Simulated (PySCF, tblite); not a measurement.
# C₃H₁₂AsN₃Si: geometry, infrared bands and NMR shifts

Wanted: the infrared bands and NMR shifts of C₃H₁₂AsN₃Si (`C=N[Si]([AsH2])(NC)NC`), by calculation.

Programs: tblite 0.8.0 and PySCF 2.14.0, with density-fitted response routines of our own. Each step states its level of theory. These are calculated values for one molecule in the gas phase, unless marked as measured. Atoms are numbered from 0 throughout.

### Step 1. The starting structure

20 atoms, charge 0, multiplicity 1; geometry from: force field or distance geometry start.

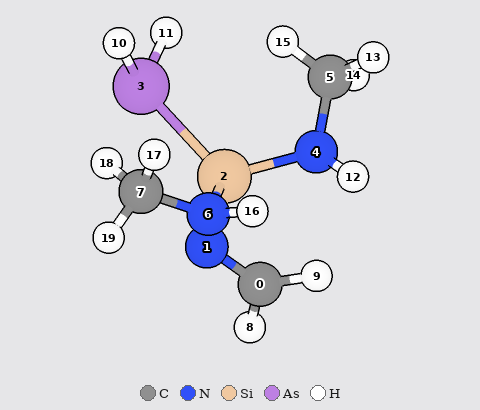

As it starts; carbon grey, nitrogen blue, silicon light orange, arsenic purple, hydrogen white, atoms numbered; sticks join atoms by distance.

### Step 2. Relaxing the molecule with GFN2-xTB

What the job is given:

```
{"job": {"kind": "relax", "xc": "GFN2-xTB", "basis": "xTB"}, "charge": 0, "multiplicity": 1}
C     -1.332400     2.314300    -1.214800
N     -0.475500     1.433600    -1.534500
Si     0.022500     0.238600    -0.275200
As     0.478700    -1.703800    -1.425500
N     -1.315800     0.146200     0.869400
C     -1.876300    -1.147300     1.081900
N      1.481500     0.861900     0.483300
C      2.689500     0.199900     0.065100
H     -1.637600     3.045800    -1.973700
H     -1.802300     2.379500    -0.221600
H      1.585100    -2.561200    -0.721800
H     -0.782800    -2.576600    -1.698000
H     -1.232300     0.736600     1.718900
H     -1.948100    -1.333000     2.174600
H     -2.929000    -1.094100     0.696900
H     -1.352800    -1.966800     0.589900
H      1.412300     0.982000     1.516900
H      3.053200    -0.408100     0.923600
H      2.467900    -0.445300    -0.830400
H      3.489200     0.908500    -0.228000
```

Run with:

```console
OMP_NUM_THREADS=1 python probes_run.py task.json out
```

One launch serves the whole session: the jobs run in the order shown.

Output:

```text
step      E/eV     max force
  0    -690.01533    2.409
  1    -690.29060    2.087
  2    -690.53517    1.386
  3    -690.75270    1.375
  4    -690.89990    1.116
  5    -691.00542    0.874
  6    -691.08406    0.607
  7    -691.12668    0.570
  8    -691.15494    0.434
  9    -691.18341    0.455
 10    -691.21408    0.488
 11    -691.24941    0.604
 12    -691.28004    0.498
 13    -691.30314    0.560
 14    -691.32715    0.744
 15    -691.35160    0.679
 16    -691.36887    0.411
 17    -691.37942    0.215
 18    -691.38473    0.202
 19    -691.38838    0.227
 20    -691.39316    0.241
 21    -691.39891    0.217
 22    -691.40496    0.201
 23    -691.41033    0.162
 24    -691.41467    0.295
 25    -691.41984    0.176
 26    -691.42481    0.170
 27    -691.42805    0.164
 28    -691.43056    0.137
 29    -691.43257    0.111
 30    -691.43400    0.074
 31    -691.43516    0.075
 32    -691.43653    0.107
 33    -691.43820    0.094
 34    -691.43992    0.088
 35    -691.44127    0.082
 36    -691.44228    0.077
 37    -691.44318    0.084
 38    -691.44411    0.063
 39    -691.44507    0.075
 40    -691.44611    0.064
 41    -691.44731    0.083
 42    -691.44879    0.100
 43    -691.45063    0.121
 44    -691.45279    0.139
 45    -691.45473    0.114
 46    -691.45624    0.117
 47    -691.45761    0.130
 48    -691.45936    0.154
 49    -691.46171    0.183
 50    -691.46505    0.128
 51    -691.46721    0.090
 52    -691.46888    0.074
 53    -691.46994    0.081
 54    -691.47096    0.096
 55    -691.47194    0.092
 56    -691.47325    0.086
 57    -691.47525    0.126
 58    -691.47736    0.146
 59    -691.47962    0.129
 60    -691.48148    0.131
 61    -691.48365    0.117
 62    -691.48658    0.118
 63    -691.49025    0.138
 64    -691.49329    0.171
 65    -691.49524    0.218
 66    -691.49804    0.119
 67    -691.49938    0.077
 68    -691.50064    0.070
 69    -691.50117    0.068
 70    -691.50182    0.069
 71    -691.50253    0.061
 72    -691.50364    0.081
 73    -691.50505    0.086
 74    -691.50656    0.085
 75    -691.50788    0.079
 76    -691.50896    0.072
 77    -691.50986    0.080
 78    -691.51054    0.058
 79    -691.51115    0.060
 80    -691.51176    0.047
 81    -691.51256    0.052
 82    -691.51326    0.059
 83    -691.51381    0.060
 84    -691.51425    0.056
 85    -691.51477    0.056
 86    -691.51541    0.050
 87    -691.51598    0.046
 88    -691.51632    0.036
 89    -691.51648    0.033
 90    -691.51661    0.027
 91    -691.51677    0.035
 92    -691.51696    0.035
 93    -691.51710    0.024
 94    -691.51718    0.024
 95    -691.51724    0.020
 96    -691.51732    0.025
 97    -691.51748    0.031
 98    -691.51761    0.026
 99    -691.51770    0.016
100    -691.51774    0.014
101    -691.51778    0.014
102    -691.51784    0.017
103    -691.51791    0.022
104    -691.51801    0.022
105    -691.51811    0.024
106    -691.51824    0.028
107    -691.51842    0.031
108    -691.51862    0.031
109    -691.51881    0.030
110    -691.51896    0.032
111    -691.51906    0.026
112    -691.51914    0.019
113    -691.51921    0.016
114    -691.51927    0.016
115    -691.51934    0.020
116    -691.51944    0.022
117    -691.51957    0.027
118    -691.51972    0.025
119    -691.51985    0.024
120    -691.51996    0.027
121    -691.52004    0.020
122    -691.52010    0.019
123    -691.52015    0.017
124    -691.52020    0.018
125    -691.52026    0.017
126    -691.52033    0.020
127    -691.52041    0.017
128    -691.52049    0.018
129    -691.52059    0.021
130    -691.52072    0.022
131    -691.52087    0.031
132    -691.52103    0.029
133    -691.52112    0.018
134    -691.52117    0.015
135    -691.52121    0.013
136    -691.52124    0.016
137    -691.52127    0.010
138    -691.52129    0.012
139    -691.52131    0.012
140    -691.52133    0.014
141    -691.52136    0.017
142    -691.52141    0.016
143    -691.52144    0.012
144    -691.52146    0.010
145    -691.52148    0.012
146    -691.52150    0.010
```

Relaxation path: (not every step is listed)

| step | energy from step 0 (eV) | largest force (eV/Å) |
| --- | --- | --- |
| 0 | 0.0000 | 2.4090 |
| 1 | -0.2753 | 2.0867 |
| 2 | -0.5198 | 1.3856 |
| 3 | -0.7374 | 1.3755 |
| 4 | -0.8846 | 1.1157 |
| 5 | -0.9901 | 0.8736 |
| 6 | -1.0687 | 0.6073 |
| 7 | -1.1114 | 0.5703 |
| 8 | -1.1396 | 0.4342 |
| 21 | -1.3836 | 0.2171 |
| 34 | -1.4246 | 0.0881 |
| 47 | -1.4423 | 0.1301 |
| 60 | -1.4662 | 0.1307 |
| 73 | -1.4897 | 0.0862 |
| 86 | -1.5001 | 0.0496 |
| 99 | -1.5024 | 0.0155 |
| 112 | -1.5038 | 0.0194 |
| 125 | -1.5049 | 0.0172 |
| 138 | -1.5060 | 0.0117 |
| 141 | -1.5060 | 0.0171 |
| 142 | -1.5061 | 0.0156 |
| 143 | -1.5061 | 0.0122 |
| 144 | -1.5061 | 0.0105 |
| 145 | -1.5062 | 0.0117 |
| 146 | -1.5062 | 0.0099 |

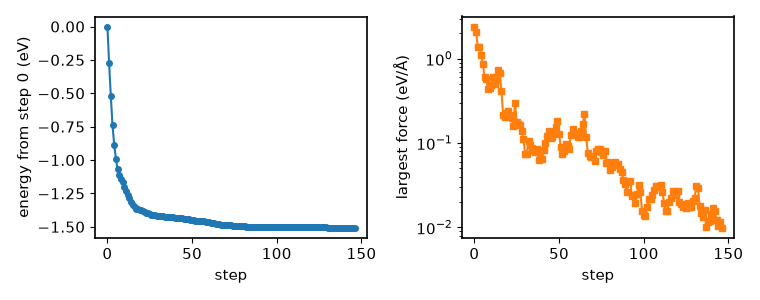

Energy and force, step by step.

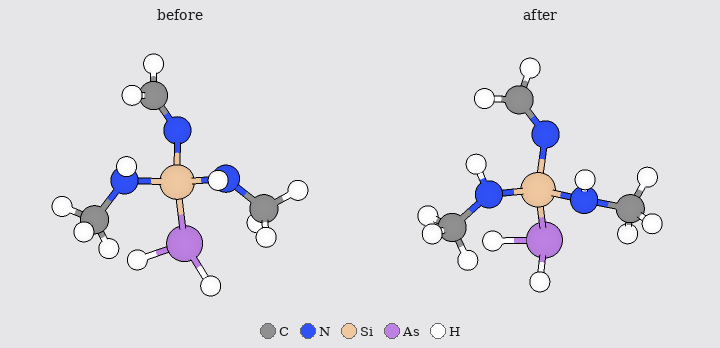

The geometry before (left) and after (right).

Distances of close pairs at the start and the end, largest changes first:

| bond | before (Å) | after (Å) | change (Å) |
| --- | --- | --- | --- |
| As3–H10 | 1.567 | 1.503 | -0.064 |
| N1–Si2 | 1.806 | 1.750 | -0.056 |
| As3–H11 | 1.558 | 1.502 | -0.056 |
| N6–H16 | 1.043 | 1.009 | -0.034 |
| C7–H18 | 1.126 | 1.094 | -0.032 |
| N4–H12 | 1.038 | 1.009 | -0.029 |
| Si2–N4 | 1.763 | 1.736 | -0.028 |
| Si2–N6 | 1.759 | 1.732 | -0.027 |

The final coordinates are the input of the step that follows.

### Step 3. Infrared spectrum with GFN2-xTB

What the job is given:

```
{"job": {"kind": "ir", "xc": "GFN2-xTB", "basis": "xTB"}, "charge": 0, "multiplicity": 1}
C     -1.173836     2.294448    -1.211300
N     -0.196402     1.521620    -1.154383
Si     0.088171     0.110915    -0.158852
As     0.386082    -1.602912    -1.689028
N     -1.099184    -0.111968     1.087530
C     -1.906178    -1.300457     1.193614
N      1.568948     0.352857     0.705588
C      2.834398     0.296457     0.019284
H     -1.165650     3.122499    -1.916236
H     -2.075241     2.208463    -0.591975
H      0.677439    -2.585253    -0.589965
H     -1.061391    -2.002877    -1.643636
H     -1.618402     0.709238     1.358615
H     -2.287904    -1.408526     2.210501
H     -2.761207    -1.301129     0.502287
H     -1.282729    -2.165604     0.966641
H      1.559940     1.083418     1.401701
H      3.646741     0.187271     0.739395
H      2.833579    -0.579660    -0.635677
H      3.027676     1.181878    -0.597139
```

Output:

```text
mode    cm-1     km/mol
  1     -27.3      0.83
  2      48.9      1.44
  3      60.6      1.94
  4      94.8      2.12
  5     103.0      1.49
  6     113.0      2.75
  7     124.9      0.72
  8     142.2      8.82
  9     159.5      1.62
 10     195.7     21.71
 11     214.2      7.97
 12     278.9     16.47
 13     300.9     14.28
 14     340.4     10.20
 15     390.6     28.59
 16     474.6     51.02
 17     498.3     50.71
 18     544.8    105.44
 19     638.3     21.04
 20     662.8     24.05
 21     704.3    118.79
 22     793.1    139.38
 23     809.7     96.66
 24     989.6      7.47
 25    1014.6    148.21
 26    1052.3     33.94
 27    1058.4     24.24
 28    1109.8      8.02
 29    1109.9      2.16
 30    1144.1     33.61
 31    1148.6     96.25
 32    1158.1     27.58
 33    1341.3     71.78
 34    1355.1     36.28
 35    1414.6      0.98
 36    1417.1      1.61
 37    1452.7      2.89
 38    1478.2      2.19
 39    1485.9      8.00
 40    1495.1      1.20
 41    1499.9      4.06
 42    1738.1     55.00
 43    1907.6    830.64
 44    1910.5    511.48
 45    2826.2    106.38
 46    2858.7     76.82
 47    2899.5     60.81
 48    2944.3     55.26
 49    2964.5     61.98
 50    2972.0     57.40
 51    2978.3     46.82
 52    2990.7     28.95
 53    3431.8      6.48
 54    3436.8     13.78
```

The strongest bands and the atoms that carry them (share of the mass-weighted mode):

| cm⁻¹ | km/mol | atoms |
| --- | --- | --- |
| 545 | 105.4 | H16 64 %, N6 19 % |
| 704 | 118.8 | Si2 37 %, N1 22 %, H10 13 % |
| 793 | 139.4 | Si2 43 %, N4 18 % |
| 810 | 96.7 | Si2 43 %, N6 20 % |
| 1015 | 148.2 | H10 49 %, H11 49 % |
| 1908 | 830.6 | H10 61 %, H11 38 % |
| 1910 | 511.5 | H11 61 %, H10 38 % |
| 2826 | 106.4 | H9 92 % |

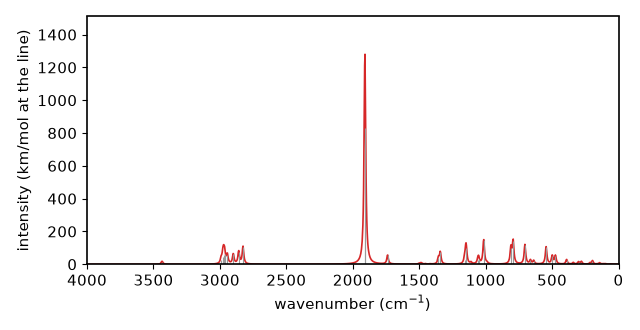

The infrared spectrum from these modes, unscaled. Lines are broadened to a width of 14 cm⁻¹ (Lorentzian).

### Step 4. Shielding tensors: PBE0/pcSseg-1

The job, as its differences from that of step 3:

```diff
@@ -1,2 +1,2 @@
-{"job": {"kind": "ir", "xc": "GFN2-xTB", "basis": "xTB"}, "charge": 0, "multiplicity": 1}
+{"job": {"kind": "nmr", "xc": "PBE0", "basis": "pcSseg-1"}, "charge": 0, "multiplicity": 1}
 C     -1.173836     2.294448    -1.211300
```

Method: GIAO PBE0/pcSseg-1 NMR shielding, non-relativistic, gas phase.

Output:

```text
coarse grid: 74312 points
cycle   1  E = -2810.0889439994  dE =  2.409e-02  |g| = 8.909e-01  |ddm| = 4.069e+00
cycle   2  E = -2809.9921000757  dE =  9.684e-02  |g| = 1.006e+00  |ddm| = 1.411e+00
cycle   3  E = -2810.1707347195  dE = -1.786e-01  |g| = 2.687e-01  |ddm| = 1.037e+00
cycle   4  E = -2810.1853548463  dE = -1.462e-02  |g| = 8.255e-02  |ddm| = 2.248e-01
cycle   5  E = -2810.1865994596  dE = -1.245e-03  |g| = 2.347e-02  |ddm| = 7.598e-02
cycle   6  E = -2810.1867171227  dE = -1.177e-04  |g| = 5.339e-03  |ddm| = 2.377e-02
cycle   7  E = -2810.1867230443  dE = -5.922e-06  |g| = 1.172e-03  |ddm| = 5.803e-03
final grid: 156064 points
cycle   8  E = -2810.1867363834  dE = -1.537e-08  |g| = 1.368e-03  |ddm| = 3.359e-03
cycle   9  E = -2810.1867359580  dE =  4.254e-07  |g| = 1.930e-03  |ddm| = 3.023e-03
cycle  10  E = -2810.1867368505  dE = -8.925e-07  |g| = 3.567e-04  |ddm| = 1.703e-03
cycle  11  E = -2810.1867368779  dE = -2.747e-08  |g| = 4.310e-05  |ddm| = 2.941e-04
cycle  12  E = -2810.1867368782  dE = -3.088e-10  |g| = 9.954e-06  |ddm| = 3.997e-05
converged SCF energy = -2810.1867368782

GIAO shielding tensors (ppm)
atom      isotropic    diamagn.    paramagn.     s11        s22        s33       span
  0 C       22.043     253.778    -231.735    -69.310      5.520    129.920    199.231
  1 N     -174.666     335.700    -510.366   -569.144   -211.181    256.326    825.471
  2 Si     350.489     884.171    -533.682    306.049    371.306    374.111     68.062
  3 As    2014.404    2882.185    -867.781   1854.904   1977.254   2211.054    356.150
  4 N      247.852     327.044     -79.192    219.246    246.157    278.152     58.906
  5 C      152.508     243.099     -90.591    133.325    144.543    179.657     46.332
  6 N      220.686     325.286    -104.599    189.282    219.640    253.136     63.855
  7 C      154.200     242.786     -88.586    134.185    145.807    182.608     48.423
  8 H       23.342      28.378      -5.036     21.499     23.206     25.321      3.822
  9 H       23.230      32.298      -9.068     21.530     21.602     26.560      5.030
 10 H       29.884      31.604      -1.720     23.219     24.449     41.985     18.766
 11 H       30.125      31.758      -1.632     23.156     24.921     42.298     19.142
 12 H       31.455      35.806      -4.351     22.393     29.374     42.598     20.205
 13 H       28.784      28.060       0.724     23.648     26.356     36.348     12.700
 14 H       28.892      29.359      -0.466     24.027     26.245     36.406     12.380
 15 H       28.796      30.683      -1.887     23.694     29.878     32.816      9.122
 16 H       31.470      34.765      -3.295     22.417     30.645     41.350     18.933
 17 H       28.876      27.376       1.500     23.757     26.425     36.446     12.689
 18 H       28.950      29.707      -0.757     22.954     31.092     32.803      9.850
 19 H       28.613      27.988       0.625     23.451     26.130     36.258     12.808
```

Run time: 97 s. Hardware: 1 thread of Arm Neoverse N1, shared host; peak memory 0.97 GiB.

Shifts follow as δ = σ(reference) − σ, with reference shieldings (ppm) from runs at the same level and on the same kind of geometry: 1H TMS 31.72, 13C TMS 186.9, 29Si TMS 349.2, 15N NH3 267.7, 75As AsH3 1989. The references are single molecules in the gas phase, so shifts against H2O, NH3, PH3, H3PO4 or CFCl3 are not on the usual liquid scales and can be off by tens of ppm. Shifts against hydride references such as AlH4− lie on their own scale. Atoms listed in one row are averaged.

| atoms | environment | σ (ppm) | δ (ppm) |
| --- | --- | --- | --- |
| C0 | C=N carbon | 22.0 | 164.9 |
| C5, C7 | methyl carbon bonded to N | 153.4 | 33.6 |
| H9 | hydrogen on a C=N carbon | 23.23 | 8.49 |
| H8 | hydrogen on a C=N carbon | 23.34 | 8.38 |
| H13, H14, H15, H17, H18, H19 | hydrogen on a methyl carbon bonded to N | 28.82 | 2.90 |
| H10, H11 | hydrogen on an arsenic bonded to Si | 30.00 | 1.71 |
| H12, H16 | hydrogen on a nitrogen bonded to C, Si | 31.46 | 0.25 |
| N1 | imine nitrogen | -174.7 | 442.4 |
| N4, N6 | nitrogen bonded to C, Si, H | 234.3 | 33.5 |
| Si2 | silicon bonded to As, 3 N | 350.5 | -1.3 |
| As3 | arsenic bonded to Si, 2 H | 2014 | -26 |

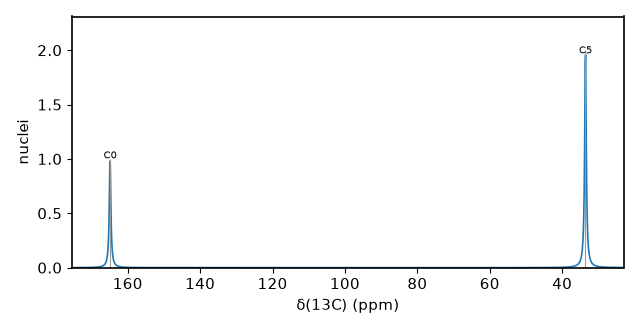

13C lines at the computed shifts, without couplings. Lines are broadened to a width of 0.53 ppm (Lorentzian).

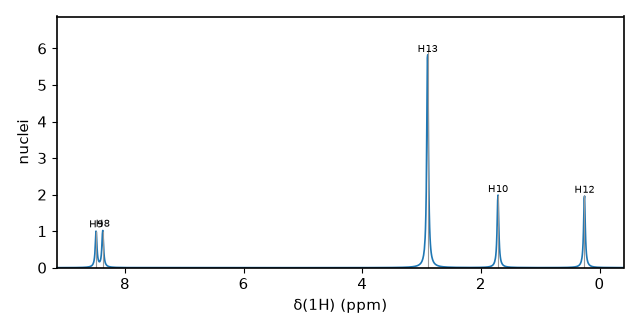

1H lines at the computed shifts, without couplings. Lines are broadened to a width of 0.03 ppm (Lorentzian).

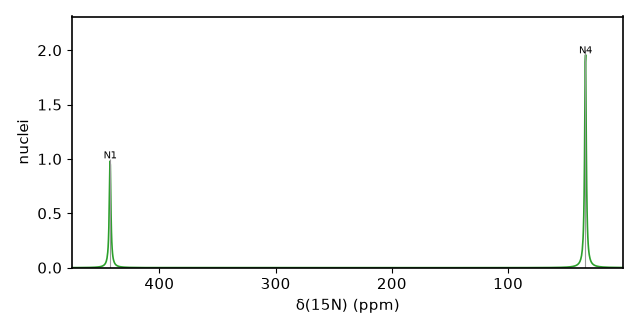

15N lines at the computed shifts, without couplings. Lines are broadened to a width of 2 ppm (Lorentzian).

The run also stored atomic charges by several schemes (e):

| atoms | Mulliken | IAO | Hirshfeld | ESP fit |
| --- | --- | --- | --- | --- |
| C0 | 0.03 | -0.08 | 0.02 | 0.24 |
| N1 | -0.55 | -0.53 | -0.25 | -0.65 |
| Si2 | 1.14 | 1.14 | 0.39 | 1.22 |
| As3 | -0.43 | -0.07 | 0.04 | -0.32 |
| N4, N6 | -0.67 | -0.68 | -0.25 | -0.92 |
| C5, C7 | -0.11 | -0.29 | -0.07 | 0.13 |

ESP fit charges:

C0 0.24; N1 -0.65; Si2 1.22; As3 -0.32; N4 -0.94; C5 0.18; N6 -0.89; C7 0.08; H8 0.04; H9 -0.01; H10 0.10; H11 0.08; H12 0.38; H13 0.04; H14 -0.02; H15 -0.03; H16 0.38; H17 0.06; H18 0.04; H19 0.01

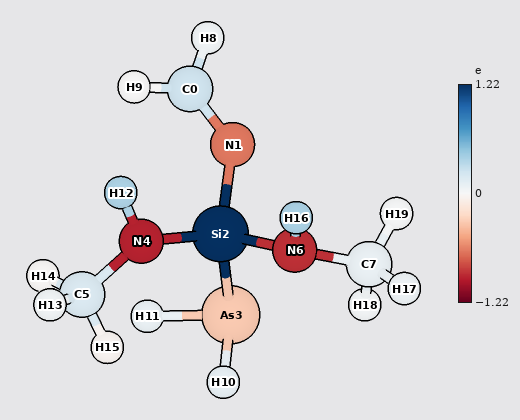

ESP fit charges, as colours on the atoms.

Mayer bond orders: C0–N1 1.98, N1–Si2 0.92, Si2–As3 0.88, Si2–N4 0.97, N4–C5 0.98, Si2–N6 1.02, N6–C7 0.99.

### Step 5. What came out

```
                                                               quantity                             value
                              strongest single infrared mode (GFN2-xTB)             1908 cm⁻¹, 831 km/mol
                                           zero-point energy (GFN2-xTB)                     94.7 kcal/mol
13C shifts against TMS (PBE0/pcSseg-1, means over atoms taken as alike)                   164.9, 33.6 ppm
 1H shifts against TMS (PBE0/pcSseg-1, means over atoms taken as alike)  8.49, 8.38, 2.90, 1.71, 0.25 ppm
15N shifts against NH3 (PBE0/pcSseg-1, means over atoms taken as alike)                   442.4, 33.5 ppm
                                29Si shifts against TMS (PBE0/pcSseg-1)                          -1.3 ppm
                               75As shifts against AsH3 (PBE0/pcSseg-1)                           -26 ppm
```

In words: Over 146 steps the energy fell by 1.506 eV; of the close pairs, As3–H10 changed most, 1.567 to 1.503 Å. The lowest mode is imaginary (27i cm⁻¹), so the xTB geometry is not a minimum. Unscaled tight-binding wavenumbers are off by several per cent, some by more. Its intensities can rank the bands wrongly. At PBE0/pcSseg-1: Shielding is most anisotropic at N1 (span 825 ppm, paramagnetic term -510 ppm). Spin-orbit coupling is left out, which matters for shieldings and couplings at and beside the heavy atoms.
